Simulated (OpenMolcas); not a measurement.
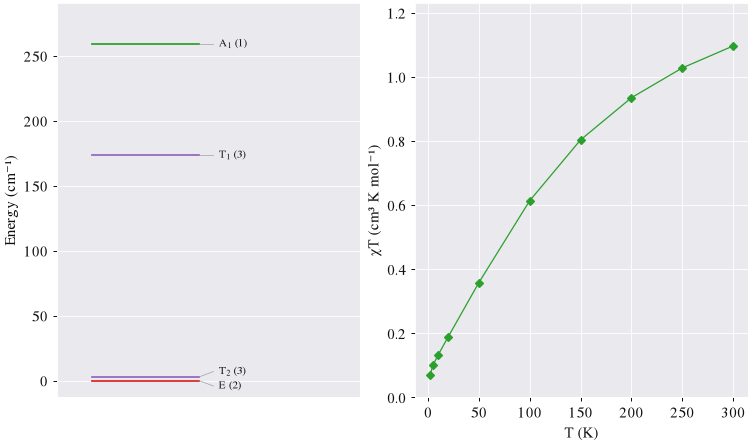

Levels of a 3d ion of charge +2 as a dopant in KCdF₃, a cluster with its 6 nearest F⁻ at 2.170 Å (octahedron) embedded in model potentials and point charges; the geometry was set, not optimised. Labels give the representation in O, Td, D4 or D3 as the site allows (double group for half-integer spin) where it could be assigned and, in brackets, the degeneracy; spin-free states, where drawn, share the zero of the spin-orbit levels. Computed with OpenMolcas: state-averaged CASSCF, the open shell active, basis ANO-RCC-VTZP on the metal and ANO-RCC-VDZP on the ligands, DKH2 scalar Hamiltonian, spin-orbit coupling by RASSI with atomic mean-field integrals. Powder susceptibility by Van Vleck's formula.

Which ion is the dopant?

Ti²⁺ (3d²). The ground level is E, doubly degenerate, 100 % from states of spin multiplicity 3. Its principal g values are all close to zero. The next level lies at 2.9 cm⁻¹ (T₂). χT is 0.0687 cm³ K mol⁻¹ at 2 K and 1.10 at 300 K, an effective moment of 2.96 μB. The active orbitals hold 93 to 97 % metal character (Löwdin), and the Mulliken charge of the metal is +1.64.

Caveat: the geometry is set by hand, with no relaxation and no charge compensation.

Cost: the OpenMolcas run behind this (15 atoms in its input) took 21 s of wall time on one thread of Arm Neoverse V2. Command: `OMP_NUM_THREADS=1 MOLCAS_MEM=2457 MOLCAS_PROJECT=a pymolcas a.inp > a.log`. The host was shared with other jobs.
